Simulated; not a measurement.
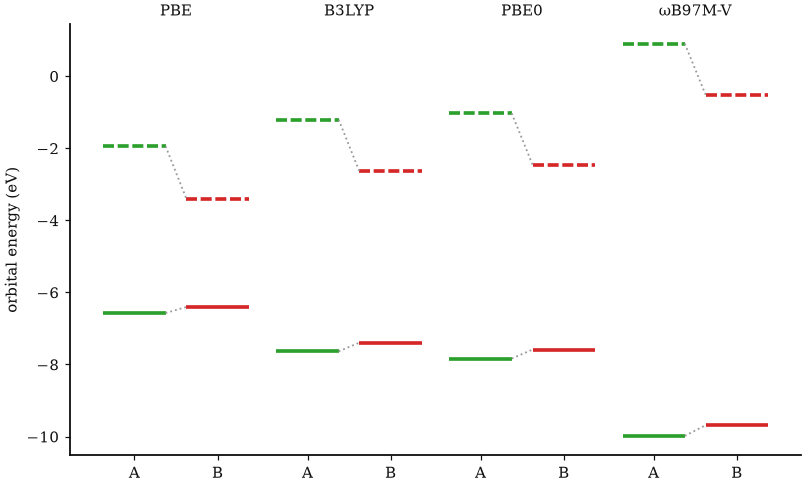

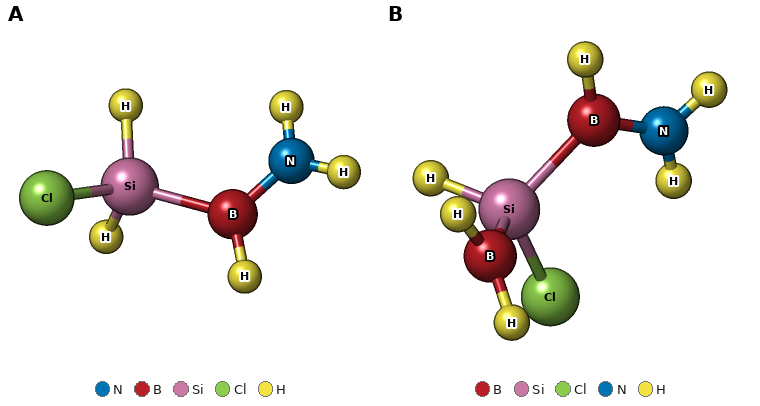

One change: A, BSiNH₅Cl (SMILES NB[SiH2]Cl), becomes B, B₂SiNH₆Cl (SMILES B[Si@H](Cl)BN). H on Si is replaced by BH₂. HOMO (solid) and LUMO (dashed) computed in def2-TZVPP at PBE0-D4/def2-TZVP geometries, both minima by their frequencies, gas phase. Empty levels above zero depend strongly on the basis.

### What does the change do to HOMO and LUMO?

PBE: the HOMO rises by 0.17 eV, the LUMO falls by 1.45 eV, and the separation goes from 4.63 to 3.01 eV. B3LYP: the HOMO rises by 0.24 eV, the LUMO falls by 1.44 eV, and the separation goes from 6.43 to 4.75 eV. PBE0: the HOMO rises by 0.25 eV, the LUMO falls by 1.42 eV, and the separation goes from 6.80 to 5.13 eV. ωB97M-V: the HOMO rises by 0.29 eV, the LUMO falls by 1.42 eV, and the separation goes from 10.88 to 9.17 eV.

### Do the functionals agree on the effect?

They agree on the direction for both levels; the HOMO shift lies between 0.17 and 0.29 eV and the LUMO shift between −1.45 and −1.42 eV, while the separations themselves differ by up to 6.3 eV between functionals.

Note: one conformer of each flexible molecule.
